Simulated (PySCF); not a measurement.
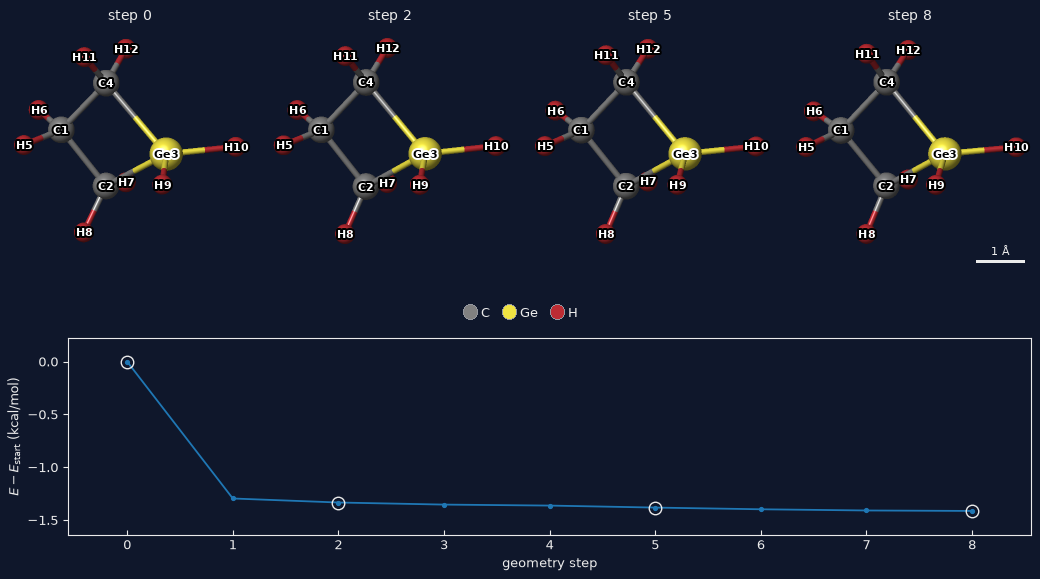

Frames of a relaxation of C3H8Ge, marked on the history of the run. The picture is a ball-and-stick view, seen at a tilt.

The start comes from GFN2-xTB.

These are results of PBE0-D3(BJ)/def2-SVP geometry optimisation, gas phase (PySCF 2.14.0, density-fitted response routines), not measurements. 

> What happens along the run?

The largest move after the best rigid fit is that of H9, 0.13 Å. By element the largest moves are H 0.13 Å, C 0.03 Å, Ge 0.03 Å. Near-neighbour distances that change, for instance: Ge3–H10 1.513 → 1.543 Å, C1–H5 1.090 → 1.103 Å, C2–Ge3 1.989 → 1.979 Å, C1–C2 1.542 → 1.548 Å. Among the angles between lasting bonds that change: H9–Ge3–H10 107.0° → 109.6°, C1–C4–H11 114.2° → 116.4°, C2–Ge3–H9 116.7° → 114.6°. The energy falls by 1.41 kcal/mol in 8 geometry steps. From step 0 to 2: H9 moves most (0.06 Å), energy −1.33 kcal/mol. From step 2 to 5: H6 moves most (0.05 Å), energy −0.05 kcal/mol. From step 5 to 8: H5 moves most (0.05 Å), energy −0.03 kcal/mol.

```tsv
step	E − E(0), kcal/mol
0	0.00
1	-1.29
2	-1.33
3	-1.35
4	-1.36
5	-1.38
6	-1.40
7	-1.41
8	-1.41
```

The PBE0-D3(BJ)/def2-SVP geometry optimisation behind this (12 atoms in its input) took 38 s of wall time on one thread of Arm Neoverse V2, with a peak memory of 0.49 GiB. The host was shared, so the time is rough.
